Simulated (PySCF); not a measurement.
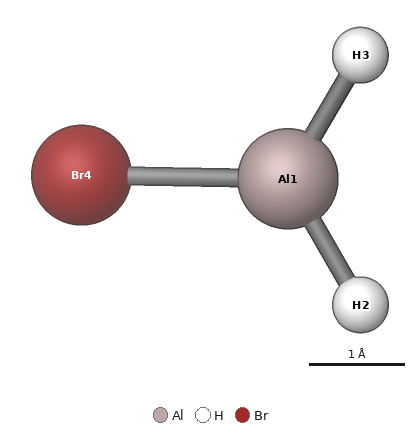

Fig. 1: The structure as given in the input (ball-and-stick view, seen at a tilt; atoms are numbered from 1 in the order of the input). Sticks mark near contacts.

# Single-point calculation, with input and output: AlH2Br

The run: single-point calculation of AlH2Br. Method and program: PBE/STO-6G, RKS (PySCF 2.14.0).

The geometry comes from this level: GFN2-xTB.

The input (input.py)
```python
from pyscf import gto, dft

mol = gto.M(
    atom='geometry.xyz',
    verbose=3,
    basis='sto-6g',
    max_memory=1860,
    spin=0,
    charge=0,
)

calc0 = dft.RKS(mol)
calc0.xc = 'pbe'
calc0.grids.level = 5
calc0.conv_tol = 1e-10
calc0.kernel()
if not calc0.converged:
    calc0 = calc0.newton().run(calc0.mo_coeff, calc0.mo_occ)

etot = calc0.e_tot
print(f'total energy: {etot:.8f} hartree')
```

File geometry.xyz
```
4
AlBrH2
Al     0.085960     0.143320     0.001240
H      1.619870     0.141230     0.011920
H     -0.640600     1.494120    -0.021230
Br    -1.065230    -1.778670     0.008060
```

Hardware: 1 thread of Arm Neoverse V1, 24 GiB of memory available, shared host.

Command:
```bash
OMP_NUM_THREADS=1 python input.py
```

What the program printed
```
converged SCF energy = -2803.18595429061
total energy: -2803.18595429 hartree
```

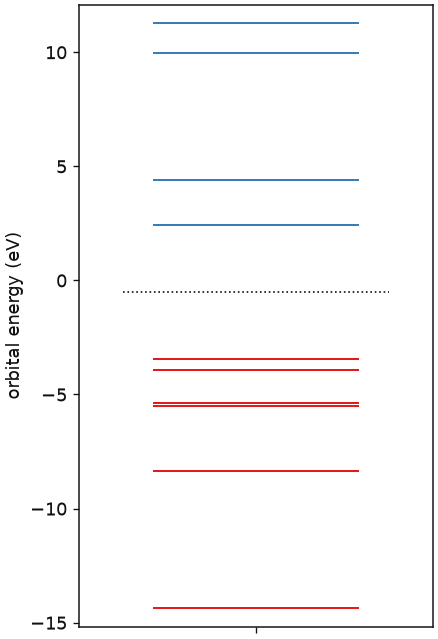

Fig. 2: Orbital energies near the frontier; the dotted line parts filled from empty levels, and levels within 0.02 eV of each other stand side by side. Highest filled −3.43 eV, lowest empty 2.42 eV, 5.85 eV apart.

Key numbers

| quantity | value |
| --- | --- |
| outcome | converged |
| total energy | −2803.185954 hartree |
| basis functions | 29 |
| HOMO | −3.43 eV |
| LUMO | 2.42 eV |
| dipole moment | 1.67 D |
| wall time | 4.2 s |
| peak memory | 0.24 GiB |
